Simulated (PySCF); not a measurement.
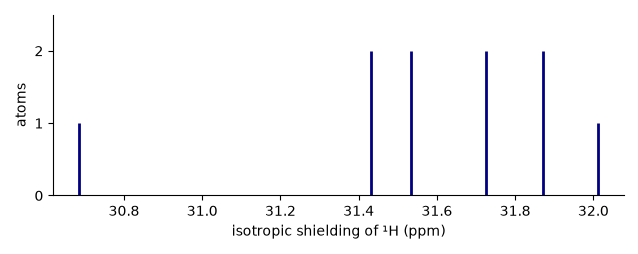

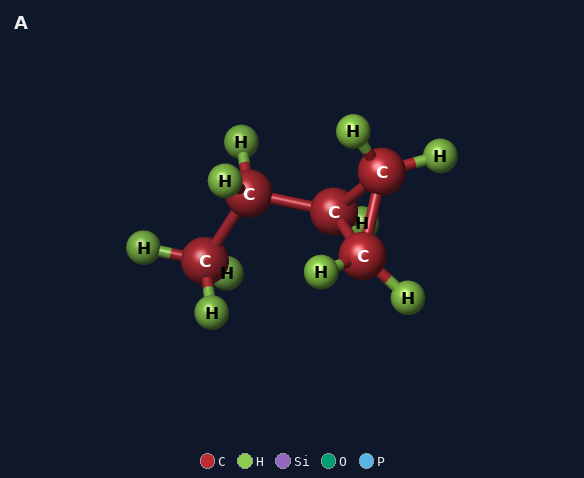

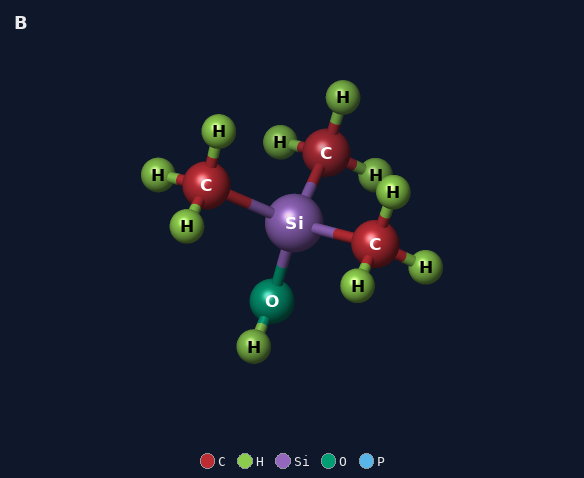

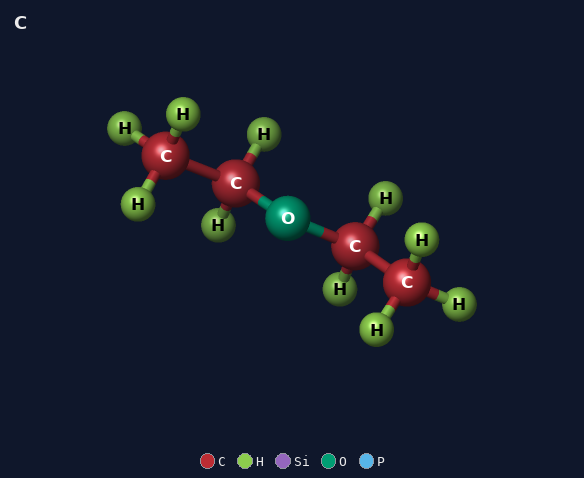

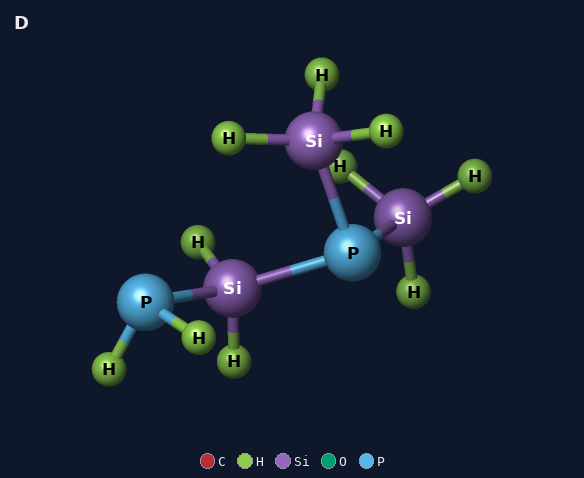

The sticks are computed shieldings of one of the molecules, for one fixed geometry (GFN2-xTB) with near-equal lines merged to their mean. Low shielding means a high chemical shift. Method: GIAO PBE0/pcSseg-1 NMR shielding, non-relativistic, gas phase (PySCF 2.14.0).

### Match the spectrum to a structure.

B, `C[Si](C)(C)O`. Its 10 H atoms give lines at 30.69, 31.43 (2 atoms), 31.53 (2 atoms), 31.73 (2 atoms), 31.87 (2 atoms), 32.01 ppm.

The geometry is semi-empirical. Around Si such bond lengths and angles can be off by a tenth of an ångström or more and by several degrees, and values that hang on the shape move with them.

Run times: 4 timed runs behind this (PBE0/pcSseg-1 NMR shielding; inputs of 15 atoms) took 12 to 21 s of wall time each, on one thread (processor not recorded).
